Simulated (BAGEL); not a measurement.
**singlet C3H4F+ at 6 levels**

We compute a comparison of 6 runs (HF/3-21G, HF/6-31G*, B3LYP/6-31G*, B3LYP/cc-pVDZ, PBE0/cc-pVDZ, RI-MP2/cc-pVDZ) of singlet C3H4F+. 

The results are computed with BAGEL 1.2.2.

16 further runs of the same task are left out: 16 set aside as unsound or not needed.

### 1 The system as given

The species is C3H4F+ (8 atoms), meant as a singlet with charge +1. As SMILES of the parent species, `C=[C]CF`. Geometry: relaxed at GFN2-xTB. This is one conformer, not always the lowest. That shape belongs to the parent species and isn't relaxed for this state.

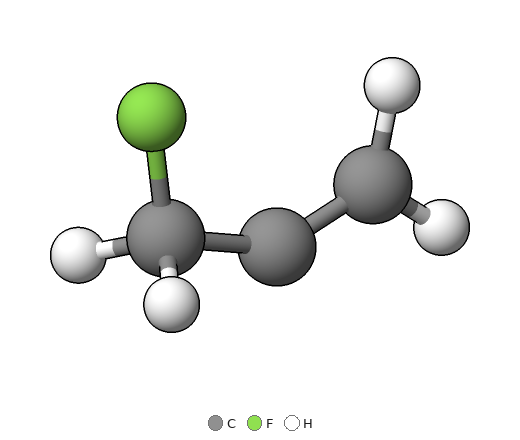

Viewed from a chosen angle; carbon grey, fluorine green, hydrogen white.

### 2 The energy at HF/3-21G (density fitting with qzvpp-jkfit) (run 1)

File calc.json:

```json
{ "bagel" : [

{
  "title" : "molecule",
  "basis" : "3-21g",
  "df_basis" : "qzvpp-jkfit",
  "angstrom" : "true",
  "geometry" : [
    { "atom" : "C", "xyz" : [   -0.866440,    1.161390,    0.224150 ] },
    { "atom" : "C", "xyz" : [   -0.027620,    0.398090,   -0.390100 ] },
    { "atom" : "C", "xyz" : [    0.709960,   -0.845950,   -0.302770 ] },
    { "atom" : "F", "xyz" : [    0.461970,   -1.535070,    0.892340 ] },
    { "atom" : "H", "xyz" : [   -1.212620,    2.094330,   -0.195830 ] },
    { "atom" : "H", "xyz" : [   -1.283190,    0.930600,    1.206420 ] },
    { "atom" : "H", "xyz" : [    1.791830,   -0.669550,   -0.325990 ] },
    { "atom" : "H", "xyz" : [    0.426100,   -1.533830,   -1.108210 ] }
  ]
},
{ "title" : "hf", "charge" : 1 },
{ "title" : "print", "file" : "orbitals.molden", "orbitals" : "true" }

]}
```

Command:

```bash
BAGEL_NUM_THREADS=1 BAGEL calc.json > calc.out
```

Output:

```text
* using 1 threads per process

  ===============================================================
  ===============================================================

  *** Geometry ***

  { "atom" : "C", "xyz" : [     -1.637334,      2.194709,      0.423582 ] },
  { "atom" : "C", "xyz" : [     -0.052194,      0.752281,     -0.737182 ] },
  { "atom" : "C", "xyz" : [      1.341630,     -1.598614,     -0.572152 ] },
  { "atom" : "F", "xyz" : [      0.872997,     -2.900862,      1.686278 ] },
  { "atom" : "H", "xyz" : [     -2.291520,      3.957710,     -0.370065 ] },
  { "atom" : "H", "xyz" : [     -2.424878,      1.758579,      2.279803 ] },
  { "atom" : "H", "xyz" : [      3.386068,     -1.265266,     -0.616032 ] },
  { "atom" : "H", "xyz" : [      0.805212,     -2.898519,     -2.094213 ] },

  Number of auxiliary basis functions:      374

  Since a DF basis is specified, we compute 2- and 3-index integrals:
    o Being stored without compression. Storage requirement is 0.006 GB

  Number of basis functions:       44
  Number of electrons      :       31

    * METHOD: MOLECULE                             0.09

  *** RHF ***

  === Nuclear Repulsion ===
   107.1158496830

      * DIIS with orbital gradients will be used.

  === RHF iteration (3-21g) ===
      0       -213.60736686          0.02790629           0.02
      1       -213.69868108          0.02032267           0.02
      2       -213.75019565          0.00324894           0.02
      3       -213.75398577          0.00149694           0.02
      4       -213.75452639          0.00064294           0.02
      5       -213.75474671          0.00016264           0.02
      6       -213.75475652          0.00004330           0.02
      7       -213.75475716          0.00001482           0.02
      8       -213.75475724          0.00000349           0.02
      9       -213.75475725          0.00000147           0.02
     10       -213.75475725          0.00000051           0.02
     11       -213.75475725          0.00000020           0.02
     12       -213.75475725          0.00000009           0.02
     13       -213.75475725          0.00000004           0.02
     14       -213.75475725          0.00000002           0.02
     15       -213.75475725          0.00000001           0.02
     16       -213.75475725          0.00000001           0.02
    * SCF iteration converged.

    * Permanent dipole moment:
           (    0.528337,    -1.770323,     1.032828) a.u.

    * METHOD: HF                                   0.38

    * METHOD: PRINT                                0.00

  ===============================================================
```

Wall time 0.85 s (1 thread of Intel Xeon Platinum 8488C (Sapphire Rapids), shared host); peak memory 0.078 GiB.

### 3 A single-point energy at HF/6-31G(d) (density fitting with qzvpp-jkfit, spherical functions) (run 2)

File input.json:

```json
{ "bagel" : [

{
  "title" : "molecule",
  "basis" : "6-31gs.json",
  "df_basis" : "qzvpp-jkfit",
  "angstrom" : "true",
  "geometry" : [
    { "atom" : "C", "xyz" : [      -0.866440,       1.161390,       0.224150 ] },
    { "atom" : "C", "xyz" : [      -0.027620,       0.398090,      -0.390100 ] },
    { "atom" : "C", "xyz" : [       0.709960,      -0.845950,      -0.302770 ] },
    { "atom" : "F", "xyz" : [       0.461970,      -1.535070,       0.892340 ] },
    { "atom" : "H", "xyz" : [      -1.212620,       2.094330,      -0.195830 ] },
    { "atom" : "H", "xyz" : [      -1.283190,       0.930600,       1.206420 ] },
    { "atom" : "H", "xyz" : [       1.791830,      -0.669550,      -0.325990 ] },
    { "atom" : "H", "xyz" : [       0.426100,      -1.533830,      -1.108210 ] }
  ]
},

{
  "title" : "hf",
  "charge" : 1
},

{
  "title" : "print",
  "file" : "orbitals.molden",
  "orbitals" : "true"
}

]}
```

The basis set 6-31G* is read from a file made from the Basis Set Exchange's data (not shown).

Command:

```bash
BAGEL_NUM_THREADS=1 BAGEL input.json > input.out
```

Output:

```text
* using 1 threads per process

  ===============================================================
  ===============================================================

  *** Geometry ***

  { "atom" : "C", "xyz" : [     -1.637334,      2.194709,      0.423582 ] },
  { "atom" : "C", "xyz" : [     -0.052194,      0.752281,     -0.737182 ] },
  { "atom" : "C", "xyz" : [      1.341630,     -1.598614,     -0.572152 ] },
  { "atom" : "F", "xyz" : [      0.872997,     -2.900862,      1.686278 ] },
  { "atom" : "H", "xyz" : [     -2.291520,      3.957710,     -0.370065 ] },
  { "atom" : "H", "xyz" : [     -2.424878,      1.758579,      2.279803 ] },
  { "atom" : "H", "xyz" : [      3.386068,     -1.265266,     -0.616032 ] },
  { "atom" : "H", "xyz" : [      0.805212,     -2.898519,     -2.094213 ] },

  Number of auxiliary basis functions:      374

  Since a DF basis is specified, we compute 2- and 3-index integrals:
    o Being stored without compression. Storage requirement is 0.012 GB

  Number of basis functions:       64
  Number of electrons      :       31

    * METHOD: MOLECULE                             0.12

  *** RHF ***

  === Nuclear Repulsion ===
   107.1158496830

      * DIIS with orbital gradients will be used.

  === RHF iteration (6-31gs.json) ===
      0       -214.76480899          0.02251944           0.03
      1       -214.86558063          0.01621174           0.03
      2       -214.92926955          0.00274311           0.03
      3       -214.93395625          0.00106965           0.03
      4       -214.93461615          0.00049407           0.03
      5       -214.93483649          0.00014984           0.03
      6       -214.93485131          0.00002782           0.03
      7       -214.93485186          0.00000716           0.03
      8       -214.93485189          0.00000365           0.03
      9       -214.93485190          0.00000113           0.03
     10       -214.93485190          0.00000055           0.03
     11       -214.93485190          0.00000021           0.03
     12       -214.93485190          0.00000012           0.03
     13       -214.93485190          0.00000008           0.03
     14       -214.93485190          0.00000005           0.03
     15       -214.93485190          0.00000004           0.03
     16       -214.93485190          0.00000002           0.03
     17       -214.93485190          0.00000001           0.03
    * SCF iteration converged.

    * Permanent dipole moment:
           (    0.506648,    -1.727848,     1.024397) a.u.

    * METHOD: HF                                   0.58

    * METHOD: PRINT                                0.01

  ===============================================================
```

Wall time 1.1 s (1 thread of Intel Xeon Platinum 8488C (Sapphire Rapids), shared host); peak memory 0.078 GiB.

Runs 3 to 5 aren't shown in full; the table further down has their settings and results.

### 4 A single-point energy at RI-MP2/cc-pVDZ (density fitting with qzvpp-jkfit) (run 6)

File mp2.json:

```json
{ "bagel" : [

{
  "title" : "molecule",
  "basis" : "cc-pvdz.json",
  "df_basis" : "qzvpp-jkfit",
  "angstrom" : true,
  "geometry" : [
    { "atom" : "C", "xyz" : [   -0.866440,    1.161390,    0.224150 ] },
    { "atom" : "C", "xyz" : [   -0.027620,    0.398090,   -0.390100 ] },
    { "atom" : "C", "xyz" : [    0.709960,   -0.845950,   -0.302770 ] },
    { "atom" : "F", "xyz" : [    0.461970,   -1.535070,    0.892340 ] },
    { "atom" : "H", "xyz" : [   -1.212620,    2.094330,   -0.195830 ] },
    { "atom" : "H", "xyz" : [   -1.283190,    0.930600,    1.206420 ] },
    { "atom" : "H", "xyz" : [    1.791830,   -0.669550,   -0.325990 ] },
    { "atom" : "H", "xyz" : [    0.426100,   -1.533830,   -1.108210 ] }
  ]
},
{
  "title" : "hf",
  "charge" : 1
},
{
  "title" : "mp2",
  "charge" : 1,
  "ncore" : 4
}

]}
```

The basis set cc-pVDZ is read from a file made from the Basis Set Exchange's data (not shown).

Command:

```bash
BAGEL_NUM_THREADS=1 BAGEL mp2.json > mp2.out
```

Output:

```text
* using 1 threads per process

  ===============================================================
  ===============================================================

  *** Geometry ***

  { "atom" : "C", "xyz" : [     -1.637334,      2.194709,      0.423582 ] },
  { "atom" : "C", "xyz" : [     -0.052194,      0.752281,     -0.737182 ] },
  { "atom" : "C", "xyz" : [      1.341630,     -1.598614,     -0.572152 ] },
  { "atom" : "F", "xyz" : [      0.872997,     -2.900862,      1.686278 ] },
  { "atom" : "H", "xyz" : [     -2.291520,      3.957710,     -0.370065 ] },
  { "atom" : "H", "xyz" : [     -2.424878,      1.758579,      2.279803 ] },
  { "atom" : "H", "xyz" : [      3.386068,     -1.265266,     -0.616032 ] },
  { "atom" : "H", "xyz" : [      0.805212,     -2.898519,     -2.094213 ] },

  Number of auxiliary basis functions:      374

  Since a DF basis is specified, we compute 2- and 3-index integrals:
    o Being stored without compression. Storage requirement is 0.017 GB

  Number of basis functions:       76
  Number of electrons      :       31

    * METHOD: MOLECULE                             0.13

  *** RHF ***

  === Nuclear Repulsion ===
   107.1158496830

      * DIIS with orbital gradients will be used.

  === RHF iteration (cc-pvdz.json) ===
      0       -214.77362338          0.01661045           0.04
      1       -214.87759098          0.01321345           0.04
      2       -214.94540995          0.00238219           0.04
      3       -214.95094495          0.00092448           0.04
      4       -214.95173893          0.00044064           0.05
      5       -214.95196972          0.00014598           0.05
      6       -214.95198739          0.00002309           0.04
      7       -214.95198796          0.00000956           0.04
      8       -214.95198804          0.00000259           0.04
      9       -214.95198805          0.00000093           0.04
     10       -214.95198805          0.00000035           0.04
     11       -214.95198805          0.00000022           0.05
     12       -214.95198805          0.00000010           0.05
     13       -214.95198805          0.00000006           0.05
     14       -214.95198805          0.00000004           0.04
     15       -214.95198805          0.00000003           0.03
     16       -214.95198805          0.00000002           0.03
     17       -214.95198805          0.00000001           0.03
    * SCF iteration converged.

    * Permanent dipole moment:
           (    0.498060,    -1.726597,     1.038405) a.u.

    * METHOD: HF                                   0.83

  *** RHF ***

  === Nuclear Repulsion ===
   107.1158496830

      * DIIS with orbital gradients will be used.

  === RHF iteration (cc-pvdz.json) ===
      0       -214.95198805          0.00000000           0.03
    * SCF iteration converged.

    * Permanent dipole moment:
           (    0.498060,    -1.726597,     1.038405) a.u.

  === DF-MP2 calculation ===

    * freezing 4 orbitals
    * 3-index integral transformation done
    * assembly done

      MP2 correlation energy:   -0.5529555391      0.03

      MP2 total energy:       -215.5049435891

    * METHOD: MP2                                  0.10

  ===============================================================
```

Run time: 1.5 s. Hardware: 1 thread of Intel Xeon Platinum 8488C (Sapphire Rapids), shared host; peak memory 0.082 GiB.

### 5 All runs side by side

```csv
run,level,frozen core orbitals,energy (Eh),HOMO energy (eV),LUMO energy (eV),HOMO–LUMO gap (eV),wall time
1,HF/3-21G (density fitting with qzvpp-jkfit),–,-213.754757,-18.51,-7.40,11.11,0.85 s
2,"HF/6-31G* (density fitting with qzvpp-jkfit, spherical functions)",–,-214.934852,-18.42,-7.22,11.20,1.1 s
3,"B3LYP/6-31G* (density fitting with qzvpp-jkfit, spherical functions)",–,-216.106256,-14.92,-11.84,3.08,7.2 s
4,B3LYP/cc-pVDZ (density fitting with qzvpp-jkfit),–,-216.121050,-14.99,-11.90,3.09,8.7 s
5,PBE0/cc-pVDZ (density fitting with qzvpp-jkfit),–,-215.879096,-15.24,-11.69,3.55,8.4 s
6,RI-MP2/cc-pVDZ (density fitting with qzvpp-jkfit),4,-215.504944,–,–,–,1.5 s
```

### 6 Summary of results

| quantity | value |
| --- | --- |
| run 6: total energy | -215.50494 Eh |
| run 6: correlation energy (4 core orbitals frozen) | -553.0 mEh |

Over runs 1, 2, 3, 4, 5 the HOMO–LUMO gap runs from 3.08 eV (B3LYP/6-31G*) to 11.20 eV (HF/6-31G*). Exact exchange widens orbital gaps. Totals of different functionals can't be ranked against each other. All runs together took 28 s, the longest 8.7 s.
